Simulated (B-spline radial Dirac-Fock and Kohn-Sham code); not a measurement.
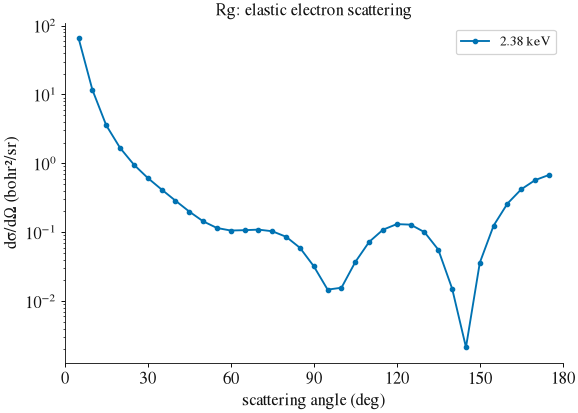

Differential cross section for elastic electron scattering against angle at 2.38 keV, computed at the marked angles. Species: the roentgenium atom. The calculation used Dirac partial waves in the static Dirac–Fock field with Furness–McCarthy exchange, no polarisation or absorption (a B-spline radial code).

### By what factor does the cross section at 2.38 keV drop from 5° to 175°?

From 65.5 to 0.68 bohr²/sr, a factor of 96.

### Where are the minima at 2.38 keV?

Near 60° (0.11 bohr²/sr), 95° (0.015 bohr²/sr) and 145° (0.0021 bohr²/sr), to the spacing of the grid.

### What does this calculation give for the integrated and first transport cross sections at 2.38 keV, and for the share scattered backwards?

7.61 and 1.38 bohr²; 7.4 % goes into the backward hemisphere.
